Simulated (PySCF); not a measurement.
Run report: AlNH$_{6}$, property calculation

The run: property calculation of AlNH$_{6}$, SMILES [NH3+][AlH3-]. Method and program: CAM-B3LYP/cc-pVTZ, RKS (PySCF 2.14.0).

The run did not end well. The geometry comes from this level: PBE0-D4/def2-TZVP.

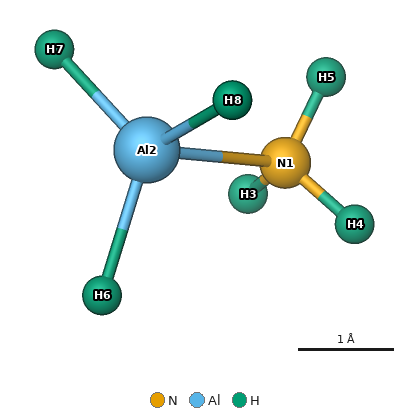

**Figure 1.** The structure (ball-and-stick view, seen at a tilt; atoms are numbered from 1 in the order of the input). Sticks mark near contacts. Bond lengths as drawn: Al–H 1.60 Å, Al–N 2.06 Å and H–N 1.01 Å.

## The input (job.py)
```python
import numpy
from pyscf import gto, scf, dft, lo

mol = gto.M(
    atom='input.xyz',
    verbose=3,
    max_memory=40,
    basis='cc-pvtz',
    charge=0,
    spin=0,
)

mf = dft.RKS(mol)
mf.xc = 'cam-b3lyp'
mf.direct_scf_tol = 1e-06
mf.conv_tol = 1e-08
mf.max_cycle = 60
mf.grids.level = 4
mf.kernel()

energy = mf.e_tot
print('E = %.10f Eh' % energy)
dip = mf.dip_moment()
pop, q = mf.mulliken_pop()
quad = mf.quad_moment()
occ = mf.mo_coeff[:, mf.mo_occ > 0]
iaos = lo.vec_lowdin(lo.iao.iao(mol, occ), mf.get_ovlp())
c = iaos.T @ mf.get_ovlp() @ occ
pop_iao, q_iao = scf.hf.mulliken_pop(lo.iao.reference_mol(mol), (c * mf.mo_occ[mf.mo_occ > 0]) @ c.T, numpy.eye(c.shape[0]), verbose=0)
print('IAO charges', numpy.round(q_iao, 4))
```

## File input.xyz
```
8

N     -0.285300    -0.098100    -0.947700
Al     0.332200     0.091100     1.009300
H      0.208600     0.552800    -1.549700
H     -1.278900     0.088700    -1.035500
H     -0.112600    -1.036000    -1.294800
H     -0.061100     1.625500     1.256600
H      1.886900    -0.253000     0.823700
H     -0.597500    -1.028100     1.682600
```

Run on 1 thread of Arm Neoverse V1, 24 GiB of memory available, shared host.

Launched with:
```bash
OMP_NUM_THREADS=1 python job.py
```

## Output
```
SCF not converged.
SCF energy = -300.807952620572
E = -300.8079526206 Eh
Dipole moment(X, Y, Z, Debye): -1.64088, -0.50284, -5.20192
 ** Mulliken pop  **
pop of  0 N 1s            1.95267
pop of  0 N 2s            0.87566
pop of  0 N 3s            0.21809
pop of  0 N 4s            0.39385
pop of  0 N 2px           0.34355
pop of  0 N 2py           0.33823
pop of  0 N 2pz           0.39662
pop of  0 N 3px           0.54921
pop of  0 N 3py           0.53596
pop of  0 N 3pz           0.67316
pop of  0 N 4px           0.24542
pop of  0 N 4py           0.22998
pop of  0 N 4pz           0.38601
pop of  0 N 3dxy          0.00043
pop of  0 N 3dyz          0.00150
pop of  0 N 3dz^2         0.00042
pop of  0 N 3dxz          0.00059
pop of  0 N 3dx2-y2       0.00164
pop of  0 N 4dxy          0.00026
pop of  0 N 4dyz          0.00220
pop of  0 N 4dz^2         0.00130
pop of  0 N 4dxz          0.00137
pop of  0 N 4dx2-y2       0.00161
pop of  0 N 4f-3          0.00007
pop of  0 N 4f-2         -0.00010
pop of  0 N 4f-1          0.00002
pop of  0 N 4f+0          0.00014
pop of  0 N 4f+1          0.00007
pop of  0 N 4f+2         -0.00006
pop of  0 N 4f+3          0.00012
pop of  1 Al 1s           2.00260
pop of  1 Al 2s           1.88331
pop of  1 Al 3s           0.67362
pop of  1 Al 4s           0.20170
pop of  1 Al 5s           0.20813
pop of  1 Al 2px          1.75530
pop of  1 Al 2py          1.75544
pop of  1 Al 2pz          1.75307
pop of  1 Al 3px          0.44881
pop of  1 Al 3py          0.47112
pop of  1 Al 3pz          0.21860
pop of  1 Al 4px          0.26765
pop of  1 Al 4py          0.26815
pop of  1 Al 4pz          0.26293
pop of  1 Al 5px          0.17818
pop of  1 Al 5py          0.18959
pop of  1 Al 5pz          0.05513
pop of  1 Al 3dxy         0.03319
pop of  1 Al 3dyz         0.00902
pop of  1 Al 3dz^2        0.03320
pop of  1 Al 3dxz         0.01423
pop of  1 Al 3dx2-y2      0.04006
pop of  1 Al 4dxy         0.02816
pop of  1 Al 4dyz         0.01503
pop of  1 Al 4dz^2        0.04711
pop of  1 Al 4dxz         0.01937
pop of  1 Al 4dx2-y2      0.04159
pop of  1 Al 4f-3         0.00431
pop of  1 Al 4f-2         0.00456
pop of  1 Al 4f-1         0.00470
pop of  1 Al 4f+0         0.00961
pop of  1 Al 4f+1         0.00880
pop of  1 Al 4f+2         0.00128
pop of  1 Al 4f+3         0.00684
pop of  2 H 1s            0.26612
pop of  2 H 2s            0.43377
pop of  2 H 3s            0.06495
pop of  2 H 2px           0.00399
pop of  2 H 2py           0.00546
pop of  2 H 2pz           0.00592
pop of  2 H 3px           0.01229
pop of  2 H 3py           0.01175
pop of  2 H 3pz           0.02130
pop of  2 H 3dxy          0.00086
pop of  2 H 3dyz          0.00126
pop of  2 H 3dz^2         0.00121
pop of  2 H 3dxz          0.00081
pop of  2 H 3dx2-y2       0.00104
pop of  3 H 1s            0.26617
pop of  3 H 2s            0.43243
pop of  3 H 3s            0.06436
pop of  3 H 2px           0.01049
pop of  3 H 2py           0.00199
pop of  3 H 2pz           0.00288
pop of  3 H 3px           0.01266
pop of  3 H 3py           0.01343
pop of  3 H 3pz           0.01906
pop of  3 H 3dxy          0.00132
pop of  3 H 3dyz          0.00007
pop of  3 H 3dz^2         0.00047
pop of  3 H 3dxz          0.00186
pop of  3 H 3dx2-y2       0.00145
pop of  4 H 1s            0.26617
pop of  4 H 2s            0.43364
pop of  4 H 3s            0.06530
pop of  4 H 2px           0.00206
pop of  4 H 2py           0.00948
pop of  4 H 2pz           0.00383
pop of  4 H 3px           0.01369
pop of  4 H 3py           0.01140
pop of  4 H 3pz           0.02043
pop of  4 H 3dxy          0.00124
pop of  4 H 3dyz          0.00195
pop of  4 H 3dz^2         0.00059
pop of  4 H 3dxz          0.00013
pop of  4 H 3dx2-y2       0.00127
pop of  5 H 1s            0.24179
pop of  5 H 2s            0.51274
pop of  5 H 3s            0.38822
pop of  5 H 2px           0.00009
pop of  5 H 2py           0.00116
pop of  5 H 2pz           0.00006
pop of  5 H 3px           0.00138
pop of  5 H 3py           0.00260
pop of  5 H 3pz           0.00100
pop of  5 H 3dxy          0.00011
pop of  5 H 3dyz          0.00007
pop of  5 H 3dz^2         0.00006
pop of  5 H 3dxz          0.00000
pop of  5 H 3dx2-y2       0.00020
pop of  6 H 1s            0.24186
pop of  6 H 2s            0.51139
pop of  6 H 3s            0.38740
pop of  6 H 2px           0.00121
pop of  6 H 2py           0.00008
pop of  6 H 2pz           0.00004
pop of  6 H 3px           0.00268
pop of  6 H 3py           0.00147
pop of  6 H 3pz           0.00073
pop of  6 H 3dxy          0.00011
pop of  6 H 3dyz          0.00001
pop of  6 H 3dz^2         0.00006
pop of  6 H 3dxz          0.00006
pop of  6 H 3dx2-y2       0.00021
pop of  7 H 1s            0.24186
pop of  7 H 2s            0.51136
pop of  7 H 3s            0.38841
pop of  7 H 2px           0.00043
pop of  7 H 2py           0.00063
pop of  7 H 2pz           0.00026
pop of  7 H 3px           0.00155
pop of  7 H 3py           0.00188
pop of  7 H 3pz           0.00144
pop of  7 H 3dxy          0.00016
pop of  7 H 3dyz          0.00010
pop of  7 H 3dz^2         0.00004
pop of  7 H 3dxz          0.00006
pop of  7 H 3dx2-y2       0.00009
 ** Mulliken atomic charges  **
charge of    0N =     -0.14998
charge of    1Al =      0.08559
charge of    2H =      0.16928
charge of    3H =      0.17137
charge of    4H =      0.16880
charge of    5H =     -0.14950
charge of    6H =     -0.14730
charge of    7H =     -0.14826
Traceless quadrupole moment (Debye*A):

IAO charges [-0.6243  0.4584  0.2956  0.2957  0.2956 -0.2403 -0.2403 -0.2403]
```

## Outcome

```tsv
quantity	value
outcome	not converged
total energy	−300.807953 hartree
basis functions	148
HOMO	−8.84 eV
LUMO	0.52 eV
dipole moment	5.48 D
wall time	2.7 min
peak memory	0.13 GiB
```

## What went wrong

The run did not converge. Its last values are not results.
